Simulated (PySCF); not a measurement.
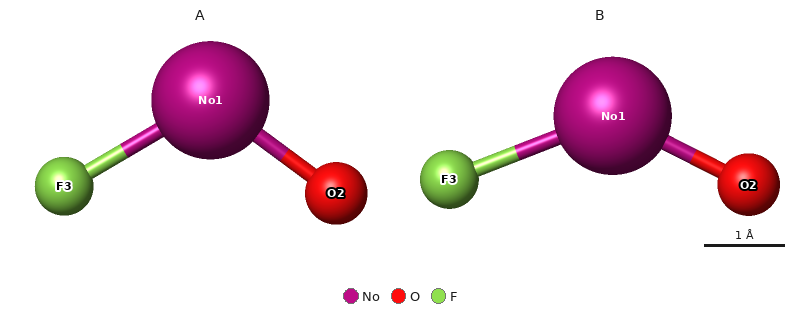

Two geometries of NoOF (charge −1), drawn at one scale. One is the start of a relaxation, the other its converged end. Style: ball-and-stick. Shown face on.

Theory: PySCF, RKS PBE0, No Stuttgart RSC 1997 with ECP60, O def2-SVP, F def2-SVP; non-relativistic Hamiltonian with scalar-relativistic core potentials; density fitting. (symmetry kept (Cs))

Q: Which one is relaxed?

A: Structure A is the relaxed one. Over 6 geometry steps the energy falls by 21.7 kJ/mol. Largest force component: 1.8 eV/Å at the start, 0.0014 eV/Å at the end. F3 moves most after the best rigid fit: 0.20 Å. By element the largest moves are F 0.20 Å, No 0.20 Å, O 0.19 Å. Near-neighbour distances that change, for instance: No1–F3 2.200 → 2.131 Å, No1–O2 1.908 → 1.960 Å. Bond angles that change, for instance: O2–No1–F3 131.8° → 112.9°.

Limits of the set-up: the basis has no diffuse functions, which an anion needs.

The PySCF run behind this (3 atoms in its input) needed 37 s of wall time on 2 threads of Arm Neoverse V2. The host was shared with other jobs, which can slow a run.
